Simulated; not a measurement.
# Electron bands of 1T-GeS₂ bilayer

1T-GeS₂ bilayer, a = 3.374 Å in the plane. These bands were calculated with the PBEsol functional (a plane-wave cutoff of 420 eV and 18 × 18 × 1 k-points). Zero is the top of the valence band.

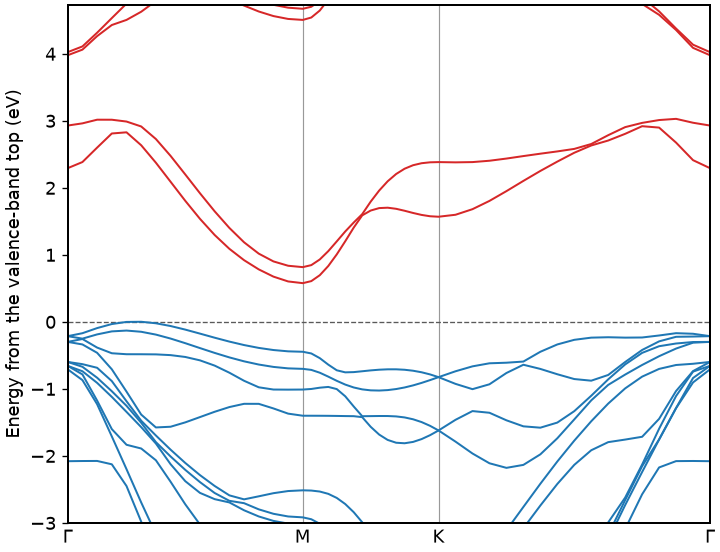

On the lines shown, the highest filled state is between Γ and M (about 31 % of the way from Γ), the lowest empty one at M. That makes an indirect gap of 0.58 eV. Vertical transitions start at 1.02 eV, at M. Gaps from PBEsol tend to fall short of measured ones, often by a third or more. The run leaves out spin–orbit coupling, which splits some of these bands by up to a few tenths of an eV.

Run time: 23 s on 4 threads of Arm Neoverse V2, shared host (SCF, bands and DOS, PBEsol-D3(BJ), GeS2, 6 atoms, k-mesh 18×18×1, cutoff 420 eV).
